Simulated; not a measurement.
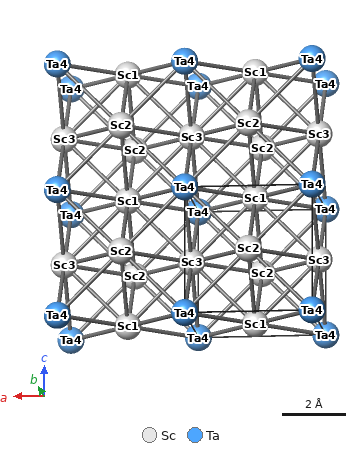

This is the input geometry for a relaxation of solid Sc$_{3}$Ta (a generated structure, set up in Pm-3m) (coarse preliminary run). A ball-and-stick model of the cell of the calculation, repeated 2 × 1 × 2 with one cell outlined, seen from a free direction.

Computed with DFT PBE, scalar-relativistic, plane waves, PAW.

Input
```yaml
crystal:
  lattice:
    - [4.09906782, 0.0, 0.0]
    - [0.0, 4.09906782, 0.0]
    - [0.0, 0.0, 4.09906782]
  atoms:
    - { symbol: Sc, position: [0.5, 0.5, 0.0] }
    - { symbol: Sc, position: [0.5, 0.0, 0.5] }
    - { symbol: Sc, position: [0.0, 0.5, 0.5] }
    - { symbol: Ta, position: [0.0, 0.0, 0.0] }
basis:
  ecutwfc: 420
kpoints:
  mp_grid: { grid: [4, 4, 4] }
hamiltonian:
  xc: pbe
scf:
  occupations: { method: gaussian, width: 0.1 }
  lower_state_search: "off"
output:
  forces: true
  stress: true
  eigenvalues: true
relax:
  adjacent_minimum: "off"
  f_tol: 0.04
  max_steps: 70
  cell: { stress_tol: 0.4 }
```

Command:
```bash
dft run input.yaml --threads 1 --pin off --max-ram 2560MiB --backend cpu --events-out ev --progress --plain --runs-dir out
```

Where does the relaxation end?

Answer. The atoms keep their places relative to the cell (all moves are under 0.005 Å). Cell: a = b = c 4.099 → 4.437 Å (+8.2 %). Volume +26.8 %. Near-neighbour distances that change, for instance: Sc1–Sc2 2.898 → 3.137 Å, Sc1–Ta4 2.898 → 3.137 Å. The space group stays Pm-3m (No. 221). After 3 accepted moves (4 points after the start) the energy has fallen by 341 meV per atom. All forces vanish by symmetry, so only the cell relaxes. Pressure: 27.75 GPa at the start and 0.22 GPa at the end. The SCF was repeated once at an unchanged geometry on a basis and grid sized afresh for the cell, which shifted the energy by 1.2 meV per atom at most.

Step by step:

```tsv
step	E − E(0), meV/atom	pressure, GPa	volume, Å³/atom	note
0	0.00	27.75	17.219	
1	-287.96	8.89	19.861	
2	-337.13	1.79	21.406	
3	-339.66	0.20	21.833	
4	-340.82	0.22	21.833	same geometry, new basis
```

The structure at the end:

```xyz
4
Lattice="4.4367 0.0000 0.0000 0.0000 4.4367 0.0000 0.0000 0.0000 4.4367" Properties=species:S:1:pos:R:3 pbc="T T T"
Sc    2.2183    2.2183    0.0000
Sc    2.2183    0.0000    2.2183
Sc    0.0000    2.2183    2.2183
Ta    0.0000    0.0000    0.0000
```

The end point in the same view:

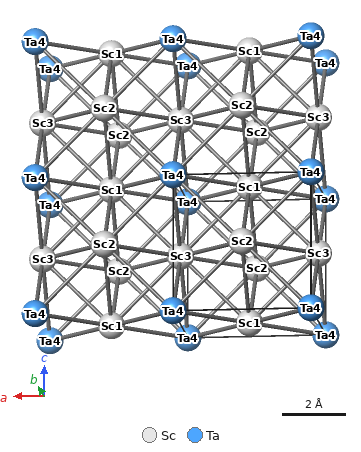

Limits of the set-up: the k-point mesh may be coarse for a cell with partly filled bands.

Cost: the PBE cell relaxation behind this (4 atoms in its input) took 13 s (wall time) on one thread of Intel Xeon at 2.7 GHz, with a peak memory of 0.38 GiB. The host was shared, and the program was a development build.
